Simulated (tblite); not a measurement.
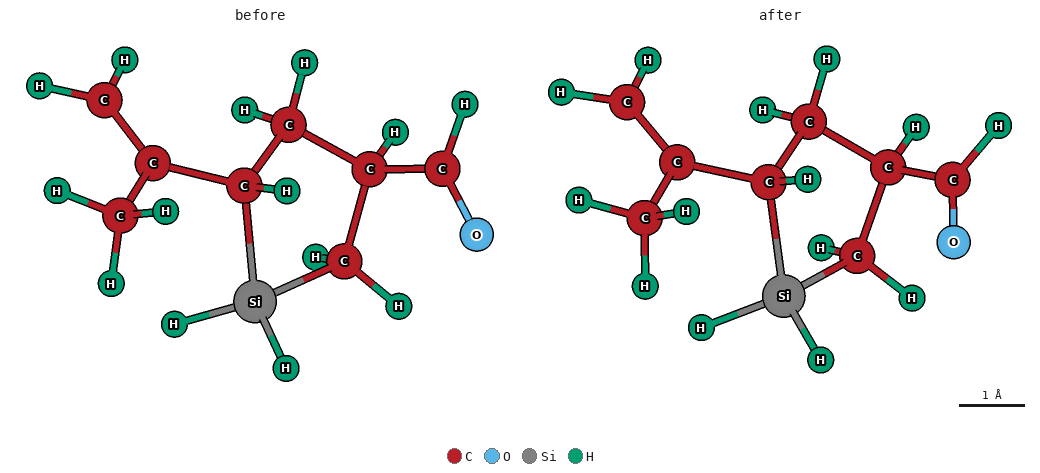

The structure of C8H14OSi before (left) and after (right) a relaxation, at one scale.

Style: ball-and-stick. Shown at a tilt.

Theory: GFN2-xTB geometry optimisation, gas phase in tblite. 

### Describe what moved and what it gained.

The energy falls by 6.79 kcal/mol in 109 geometry steps. The O atom moves most after the best rigid fit: 0.74 Å. Largest moves by element: O 0.74 Å, H 0.41 Å, C 0.23 Å, Si 0.22 Å. Some distances before and after: C–Si 2.000 → 1.926 Å, H–Si 1.493 → 1.456 Å, C–O 1.235 → 1.201 Å, C–C 1.525 → 1.495 Å. Bond angles that change, for instance: C–C–H 104.6° → 110.1°, H–Si–H 115.6° → 110.6°, C–C–C 113.7° → 109.5°. Among other motions, torsion angles change about C–C by about 25°.

Timing: the GFN2-xTB geometry optimisation behind this (24 atoms in its input) took 1.8 s of wall time on one thread of Arm Neoverse N1, with a peak memory of 0.18 GiB. The host was shared, so the time is rough.
